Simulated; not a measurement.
# Run report: LuH₂, single-point calculation

LuH₂ (Fm-3m, 24 atoms in the cell), computed with DFT PBE, scalar-relativistic, plane waves, PAW, no spin polarisation.

The structure was built on a prototype by a generator; it need not be a known phase. It belongs to a series of runs on one base structure; here: the perfect crystal in a cell of 24 atoms. Figures and captions count atoms from 1; the log counts them from 0 in places.

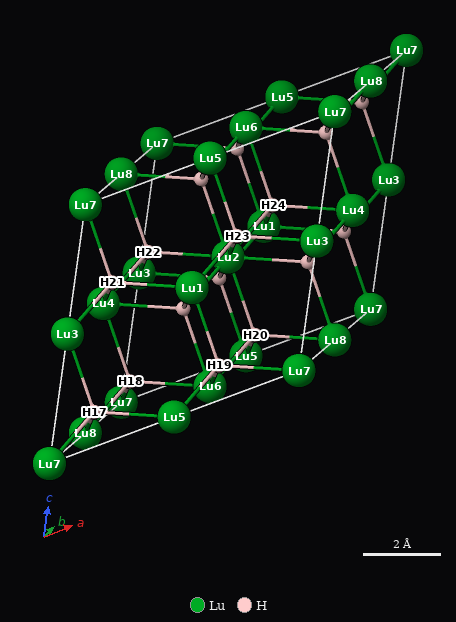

The input geometry (ball-and-stick view of the cell of the calculation, seen slightly off an axis; atoms are numbered from 1 in the order of the input). An atom can appear more than once, as a periodic image. Near neighbours in the periodic cell (some may lie outside the picture): Lu has 8 H at 2.17 Å; H has 4 Lu at 2.17 Å.

Input
```yaml
crystal:
  lattice:
    - [0.0, 5.0197782049, -5.0197782049]
    - [5.0197782049, 5.0197782049, 0.0]
    - [5.0197782049, 0.0, -5.0197782049]
  atoms:
    - { symbol: Lu, position: [0.5, 0.0, 0.5] }
    - { symbol: Lu, position: [0.5, 0.5, 0.5] }
    - { symbol: Lu, position: [1.0, 0.0, 0.5] }
    - { symbol: Lu, position: [1.0, 0.5, 0.5] }
    - { symbol: Lu, position: [0.5, 0.0, 1.0] }
    - { symbol: Lu, position: [0.5, 0.5, 1.0] }
    - { symbol: Lu, position: [1.0, 0.0, 1.0] }
    - { symbol: Lu, position: [1.0, 0.5, 1.0] }
    - { symbol: H, position: [0.375, 0.375, 0.375] }
    - { symbol: H, position: [0.375, 0.875, 0.375] }
    - { symbol: H, position: [0.875, 0.375, 0.375] }
    - { symbol: H, position: [0.875, 0.875, 0.375] }
    - { symbol: H, position: [0.375, 0.375, 0.875] }
    - { symbol: H, position: [0.375, 0.875, 0.875] }
    - { symbol: H, position: [0.875, 0.375, 0.875] }
    - { symbol: H, position: [0.875, 0.875, 0.875] }
    - { symbol: H, position: [0.125, 0.125, 0.125] }
    - { symbol: H, position: [0.125, 0.625, 0.125] }
    - { symbol: H, position: [0.625, 0.125, 0.125] }
    - { symbol: H, position: [0.625, 0.625, 0.125] }
    - { symbol: H, position: [0.125, 0.125, 0.625] }
    - { symbol: H, position: [0.125, 0.625, 0.625] }
    - { symbol: H, position: [0.625, 0.125, 0.625] }
    - { symbol: H, position: [0.625, 0.625, 0.625] }
basis:
  ecutwfc: 420
  xc_grid: 2
kpoints:
  mp_grid: { grid: [4, 4, 4], shift: [0.0, 0.0, 0.0] }
hamiltonian:
  xc: pbe
scf:
  occupations: { method: gaussian, width: 0.05 }
output:
  forces: true
  stress: true
  eigenvalues: true
  write_density: true
  write_potential: true
  elf: true
  volumetric_format: npy
```

Run on 8 threads of Arm Neoverse V2, 24 GiB of memory available, shared host.

Launch command:
```bash
dft run input.yaml --threads 8 --pin off --max-ram 14336MiB --backend cpu --events-out ev --progress --plain --runs-dir out
```

What the program printed
```
Engine: dft, aarch64-unknown-linux-gnu
Pseudopotentials: kind: paw
Pseudopotential: Lu, paw, valence charge 25, recommended cutoff 420 eV (normal), Lu.paw
Pseudopotential: H, paw, valence charge 1, recommended cutoff 420 eV (normal), H.paw
Functional definition: PBE
  parameter kappa = 0.804
  parameter beta = 0.06672455060314922
  exchange = pbe_x(kappa = kappa, mu = beta*pi^2/3)
  correlation = pbe_c(beta = beta)
Crystal: 24 atoms, lattice volume = 252.978 Å³
Basis set: ecut = 420 eV, 4957 PW (Γ), exchange–correlation on 96×96×96 points (8 copies of the dense FFT grid, shifted against one another)
Bands: 132, of which v1, the nominal top of the filled ones, is band 108 counted from 1 (107 counted from 0)
Symmetry: 384 space group operations
Space group: Fm-3m (ITA 225), of the structure as read, at distance tolerance 6.3e-5 Å
k-points: 8 of 64
Non-local potential: Lu, projectors of the file, l = 0: 3, l = 1: 2, l = 2: 2, l = 3: 3
Non-local potential: H, projectors of the file, l = 0: 2, l = 1: 1
PAW form: soft (Blöchl's): semilocal exchange-correlation on the pseudo side does not see the compensation charge
PAW one-centre angular grid: Lu, 590 points (default); XC on 64 Gauss nodes
PAW one-centre angular grid: H, 110 points (default); XC on 64 Gauss nodes
Initial density: superposition of atomic densities (neutral atoms: chi_scale 0, normalization atom), corrected by the library's trained network
Initial wavefunctions: pseudopotential atomic-orbital guess
Functional: x = pbe(κ = 0.804, μ = 0.2195149727645171), c = pbe(β = 0.06672455060314922)
SCF iter   1: F=—  HF=-118129.071662 eV  |F-HF|=—  |Δ(HF+E_count)|=         —  Δρ=6.35e-4  dr2=6.94e-4  ethr=1.77e-3  ⟨swp⟩=6.2  Hψ=4453  notcnv=0  defer=17
preconditioner: auto → Kerker (q_TF=auto, 2.657 Å⁻¹)  [metal: Δε(μ)=0.037 eV  Ē_g=13.326 eV  σ=0.050 eV  W_gap=0.39  n_scr=64 (ndim 8)  ℏωp=33.0 eV  f_vac=0.000  D(μ)=20.69/eV (n_scr^D=258)]
SCF iter   2: F=—  HF=-118129.056573 eV  |F-HF|=—  |Δ(HF+E_count)|=   1.51e-2  Δρ=4.73e-4  dr2=4.56e-4  ethr=3.21e-7  ⟨swp⟩=5.0  Hψ=3888  notcnv=0  defer=95
SCF iter   3: F=—  HF=-118129.057043 eV  |F-HF|=—  |Δ(HF+E_count)|=   4.70e-4  Δρ=2.80e-4  dr2=1.81e-4  ethr=2.11e-7  ⟨swp⟩=2.8  Hψ=2249  notcnv=0  defer=95
SCF iter   4: F=—  HF=-118129.057041 eV  |F-HF|=—  |Δ(HF+E_count)|=   2.69e-6  Δρ=9.54e-5  dr2=3.03e-5  ethr=8.40e-8  ⟨swp⟩=2.1  Hψ=1838  notcnv=0  defer=95
SCF iter   5: F=—  HF=-118129.056771 eV  |F-HF|=—  |Δ(HF+E_count)|=   2.70e-4  Δρ=4.38e-5  dr2=4.26e-6  ethr=1.40e-8  ⟨swp⟩=2.0  Hψ=1686  notcnv=0  defer=95
SCF iter   6: F=—  HF=-118129.056775 eV  |F-HF|=—  |Δ(HF+E_count)|=   4.51e-6  Δρ=1.02e-5  dr2=1.18e-7  ethr=1.97e-9  ⟨swp⟩=2.0  Hψ=1711  notcnv=0  defer=95
SCF iter   7: F=-118129.056776 eV  HF=-118129.056776 eV  |F-HF|=7.13e-10  |Δ(HF+E_count)|=   1.72e-7  Δρ=1.65e-6  dr2=4.36e-9  ethr=4.63e-11  ⟨swp⟩=20.0  Hψ=12089  notcnv=0
SCF 1 converged in 7 iterations: F = -118129.056776 eV  dr2 = 4.36e-9
  greatest PAW one-centre occupation: 0.998 electrons in one spin orbital (limit 2), on the Lu atom at site 7 (counted from 0), in its partial waves of l = 0
```

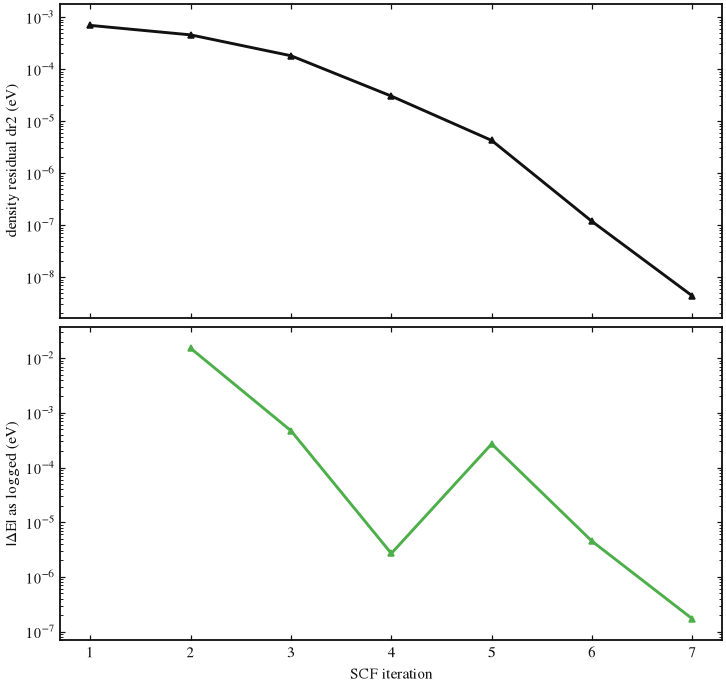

Convergence of the self-consistent field: density residual dr2 and size of the energy change against the SCF iteration. The residual falls at every step.

```
SCF converged after 7 iterations
Free energy (F): -118129.056776 eV
Harris-Foulkes:  -118129.056776 eV  (|F-HF|=7.13e-10)
Internal energy: -118129.030829 eV  (E = F + TS)
E sigma→0 (E₀):  -118129.043802 eV
Entropy (-TS):   -0.025947 eV (-1.081 meV/atom)
Fermi energy:    13.488177 eV
--- Per-component energies (eV) ---
  E_band       = -15.186569
  E_kinetic    = 3592.287171
  E_local      = -54245.731394  (includes V_loc(G=0)·N_el)
  E_nonlocal   = 4619.241278
  E_hartree    = 22736.950545
  E_xc         = -1905.428281
  E_vxc        = -2274.046395  (∫ρ·V_xc dr)
  E_paw        = -58995.807526  (= ΣΔE_a)
  E_vpaw       = 2819.195252  (= ΣTr[D̂ρ^β])
  E_aug_tail   = -0.018435  (compensation charges beyond the density's cutoff)
  E_ewald      = -33930.524188
  E_smearing   = -0.025947  (= −TS)
  E_closure    = 0.000000  (closes the sum)
  Σ components = -118129.056776   (vs F -118129.056776, Δ=0.00e0)
--- Forces (eV/Å), atoms counted from 1 ---
  atom   1  Lu     0.00000000    -0.00000000    -0.00000000
  atom   2  Lu     0.00000000    -0.00000000    -0.00000000
  atom   3  Lu     0.00000000    -0.00000000     0.00000000
  atom   4  Lu     0.00000000     0.00000000     0.00000000
  atom   5  Lu     0.00000000    -0.00000000    -0.00000000
  atom   6  Lu     0.00000000    -0.00000000    -0.00000000
  atom   7  Lu     0.00000000    -0.00000000    -0.00000000
  atom   8  Lu     0.00000000    -0.00000000     0.00000000
  atom   9  H      0.00000000     0.00000000     0.00000000
  atom  10  H      0.00000000     0.00000000    -0.00000000
  atom  11  H     -0.00000000     0.00000000    -0.00000000
  atom  12  H     -0.00000000    -0.00000000     0.00000000
  atom  13  H      0.00000000    -0.00000000    -0.00000000
  atom  14  H      0.00000000     0.00000000     0.00000000
  atom  15  H     -0.00000000     0.00000000    -0.00000000
  atom  16  H      0.00000000    -0.00000000     0.00000000
  atom  17  H     -0.00000000     0.00000000    -0.00000000
  atom  18  H      0.00000000    -0.00000000     0.00000000
  atom  19  H      0.00000000     0.00000000     0.00000000
  atom  20  H      0.00000000    -0.00000000     0.00000000
  atom  21  H     -0.00000000     0.00000000     0.00000000
  atom  22  H     -0.00000000    -0.00000000     0.00000000
  atom  23  H     -0.00000000    -0.00000000     0.00000000
  atom  24  H      0.00000000     0.00000000     0.00000000
  max |Σ_I F_I| component: 2.48e-18 eV/Å
--- Stress (GPa, compression-positive) ---
        0.038976      -0.000000       0.000000
        0.000000       0.038976      -0.000000
        0.000000      -0.000000       0.038976
  P = ⅓ Tr σ = 0.0390 GPa (0.390 kbar)
--- Band table (eV; the first three rows and the last of 8) ---
  k-point 0: bands = ["-42.7173", "-42.6950", "-42.6950", "-42.6950", "-42.6950", "-42.6876", "-42.6876", "-42.6876", "-13.6961", "-13.6961", "-13.6961", "-13.6961", "-13.6868", "-13.6868", "-13.6868", "-13.3970", "-13.3970", "-13.3970", "-13.3970", "-13.3970", "-13.3970", "-13.3041", "-13.3041", "-13.3041", "-13.3041", "-13.3041", "-13.3041", "-13.3041", "-13.3041", "-13.2471", "-13.2471", "-13.2471", "4.0638", "6.7335", "6.7335", "6.7335", "6.7335", "8.0340", "8.0340", "8.0340", "8.1754", "8.1877", "8.1877", "8.1877", "8.1877", "8.2218", "8.2218", "8.2218", "8.4898", "8.4898", "8.4898", "8.4898", "8.4898", "8.4898", "8.4898", "8.4898", "8.4956", "8.4956", "8.4956", "8.4971", "8.4971", "8.4971", "8.5047", "8.5047", "8.5047", "8.5047", "8.5047", "8.5047", "8.5157", "8.5157", "8.5157", "8.5157", "8.5299", "8.5299", "8.5299", "8.5394", "8.5394", "8.5394", "8.5394", "8.5394", "8.5394", "8.5492", "8.5492", "8.5492", "8.5492", "8.5492", "8.5492", "8.5492", "8.5492", "8.5662", "8.5662", "8.5662", "8.5687", "8.5687", "8.5687", "8.5687", "9.4065", "9.4065", "9.4065", "9.4761", "9.4761", "9.4761", "9.4761", "11.1063", "11.1063", "11.1063", "12.8195", "14.8506", "14.8506", "14.8506", "14.9162", "14.9162", "14.9162", "14.9162", "14.9162", "14.9162", "14.9162", "14.9162", "17.6818", "17.6818", "18.2939", "18.2939", "18.2939", "18.2939", "19.2149", "19.2149", "19.2149", "19.2149", "19.2149", "19.2149", "19.2149", "19.2149"]
  k-point 1: bands = ["-42.7141", "-42.6983", "-42.6939", "-42.6939", "-42.6939", "-42.6887", "-42.6887", "-42.6887", "-13.6685", "-13.6685", "-13.6685", "-13.6544", "-13.6544", "-13.6544", "-13.6333", "-13.4194", "-13.4194", "-13.4194", "-13.3835", "-13.3835", "-13.3835", "-13.3462", "-13.3462", "-13.3462", "-13.3179", "-13.3179", "-13.3179", "-13.3160", "-13.2958", "-13.2958", "-13.2555", "-13.2555", "4.4217", "6.3406", "6.9755", "6.9755", "6.9755", "8.0541", "8.0541", "8.0541", "8.1370", "8.1370", "8.1370", "8.1722", "8.1725", "8.1845", "8.1845", "8.1845", "8.4896", "8.4896", "8.4896", "8.4920", "8.4920", "8.4920", "8.4935", "8.4982", "8.4982", "8.4983", "8.4983", "8.4983", "8.4994", "8.4994", "8.4994", "8.5017", "8.5017", "8.5076", "8.5114", "8.5114", "8.5114", "8.5196", "8.5196", "8.5196", "8.5337", "8.5337", "8.5337", "8.5399", "8.5399", "8.5399", "8.5422", "8.5422", "8.5471", "8.5471", "8.5471", "8.5546", "8.5546", "8.5574", "8.5574", "8.5574", "8.5615", "8.5615", "8.5615", "8.5665", "8.5684", "8.6241", "8.6241", "8.6241", "9.0192", "9.0192", "9.0192", "9.3492", "9.3492", "9.3492", "9.5883", "11.6027", "11.7489", "11.7489", "11.7489", "14.0867", "14.0867", "14.0867", "15.0400", "15.0400", "15.0523", "15.0523", "15.2617", "15.2617", "15.2617", "16.4706", "17.4687", "17.4687", "17.7909", "17.7909", "17.7909", "18.3669", "18.3669", "18.3669", "18.4614", "18.4614", "18.4665", "18.6871", "18.6871", "18.6871"]
  k-point 2: bands = ["-42.7062", "-42.7062", "-42.6913", "-42.6913", "-42.6913", "-42.6913", "-42.6913", "-42.6913", "-13.6237", "-13.6237", "-13.6237", "-13.6237", "-13.6237", "-13.6237", "-13.4777", "-13.4777", "-13.4228", "-13.4228", "-13.4228", "-13.4228", "-13.4228", "-13.4228", "-13.3508", "-13.3508", "-13.3508", "-13.3508", "-13.3508", "-13.3508", "-13.2757", "-13.2757", "-13.2757", "-13.2757", "5.3464", "5.3464", "7.5707", "7.5707", "7.5707", "7.5707", "7.5707", "7.5707", "8.1659", "8.1659", "8.1659", "8.1659", "8.1659", "8.1659", "8.1660", "8.1660", "8.4913", "8.4913", "8.4913", "8.4913", "8.4913", "8.4913", "8.4933", "8.4933", "8.4963", "8.4963", "8.4963", "8.4963", "8.4963", "8.4963", "8.5120", "8.5120", "8.5120", "8.5120", "8.5276", "8.5276", "8.5276", "8.5276", "8.5276", "8.5276", "8.5326", "8.5326", "8.5326", "8.5326", "8.5326", "8.5326", "8.5343", "8.5343", "8.5343", "8.5343", "8.5426", "8.5426", "8.5426", "8.5426", "8.5426", "8.5426", "8.5674", "8.5674", "8.6218", "8.6218", "8.6218", "8.6218", "8.6218", "8.6218", "9.0242", "9.0242", "9.0242", "9.0242", "9.0242", "9.0242", "10.2802", "10.2802", "12.8830", "12.8830", "12.8830", "12.8830", "12.8830", "12.8830", "15.2452", "15.2452", "15.2452", "15.2452", "16.2575", "16.2575", "16.2575", "16.2575", "16.2575", "16.2575", "17.5074", "17.5074", "17.5074", "17.5074", "17.9314", "17.9314", "17.9314", "17.9314", "17.9314", "17.9314", "18.3827", "18.3827"]
  k-point 7: bands = ["-42.7003", "-42.7003", "-42.7003", "-42.7003", "-42.6898", "-42.6898", "-42.6898", "-42.6898", "-13.5686", "-13.5686", "-13.5686", "-13.5686", "-13.5197", "-13.5197", "-13.5197", "-13.5197", "-13.5120", "-13.5120", "-13.5120", "-13.5120", "-13.3561", "-13.3561", "-13.3561", "-13.3561", "-13.3554", "-13.3554", "-13.3554", "-13.3554", "-13.3021", "-13.3021", "-13.3021", "-13.3021", "6.1672", "6.1672", "6.1672", "6.1672", "7.8542", "7.8542", "7.8542", "7.8542", "8.1556", "8.1556", "8.1556", "8.1556", "8.1767", "8.1767", "8.1767", "8.1767", "8.4819", "8.4819", "8.4819", "8.4819", "8.4964", "8.4964", "8.4964", "8.4964", "8.5053", "8.5053", "8.5053", "8.5053", "8.5186", "8.5186", "8.5186", "8.5186", "8.5209", "8.5209", "8.5209", "8.5209", "8.5236", "8.5236", "8.5236", "8.5236", "8.5248", "8.5248", "8.5248", "8.5248", "8.5285", "8.5285", "8.5285", "8.5285", "8.5373", "8.5373", "8.5373", "8.5373", "8.5402", "8.5402", "8.5402", "8.5402", "8.5514", "8.5514", "8.5514", "8.5514", "8.6679", "8.6679", "8.6679", "8.6679", "9.0015", "9.0015", "9.0015", "9.0015", "9.6075", "9.6075", "9.6075", "9.6075", "12.7708", "12.7708", "12.7708", "12.7708", "14.2968", "14.2968", "14.2968", "14.2968", "15.8424", "15.8424", "15.8424", "15.8424", "16.1974", "16.1974", "16.1974", "16.1974", "16.2545", "16.2545", "16.2545", "16.2545", "18.0578", "18.0578", "18.0578", "18.0578", "18.5207", "18.5207", "18.5207", "18.5207"]
```

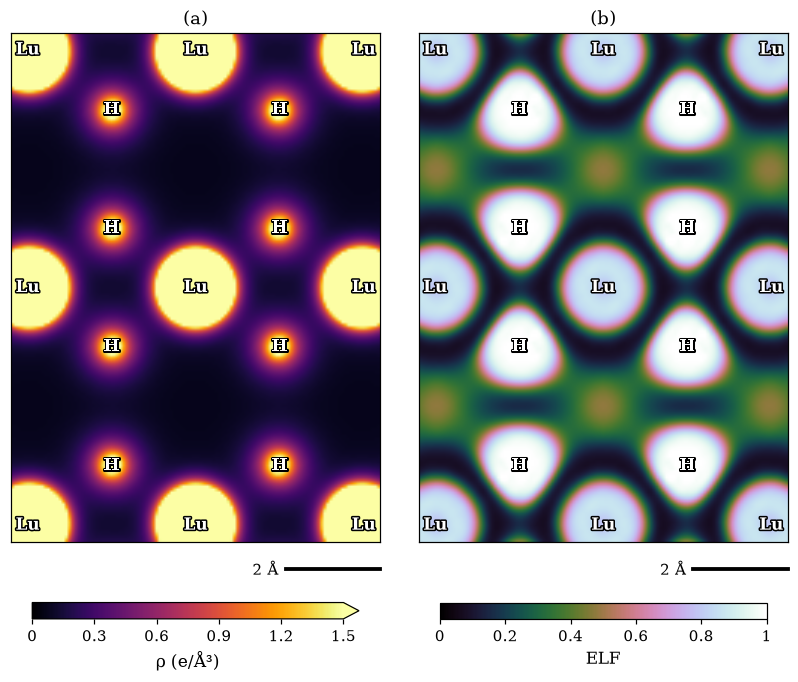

(a) valence pseudo-density; (b) electron localisation function on the (011̄) plane of the calculation cell. Atoms in the plane: Lu and H. Lu–H (2.17 Å): ρ is about 0.39 e/Å³ halfway, with its minimum of 0.27 e/Å³ about 1.3 Å from Lu; the ELF climbs to about 1 towards the hydrogen, as it does in any bond to H. Away from the nuclei the density in this plane falls to 0.07 e/Å³ at its lowest. The strong features right at Lu lie inside the PAW spheres (semicore, d or f shells) and say nothing about bonding. The fields are those of the smooth PAW valence density.

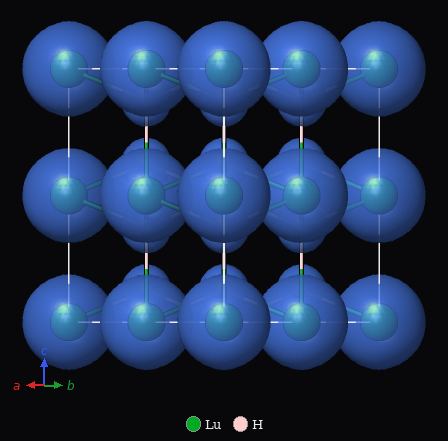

Isosurface of the valence charge density (pseudo) at 0.4 e/Å³ (blue), seen along [110]. Sticks mark near contacts. The outline is the calculation cell. At this value the density breaks into separate islands; it holds about 85 % of the electrons treated as valence. It is pinched off along the Lu–H (2.17 Å) contacts. On the grid the lowest density along these lines, outside the cores, is 0.27 e/Å³ (Lu–H, 2.17 Å).

Key numbers

- outcome: converged
- space group (tolerance 0.01 Å): Fm-3m (225)
- electrons treated: 216
- free energy: −118129.0568 eV
- Fermi energy: 13.488 eV
- gap on the k-point mesh: none (metallic)
- pressure: 0.04 GPa
- largest force (length of the vector): under 0.001 eV/Å
- wall time: 4.1 s (CPU time 29 s)
- peak memory: 1.4 GiB
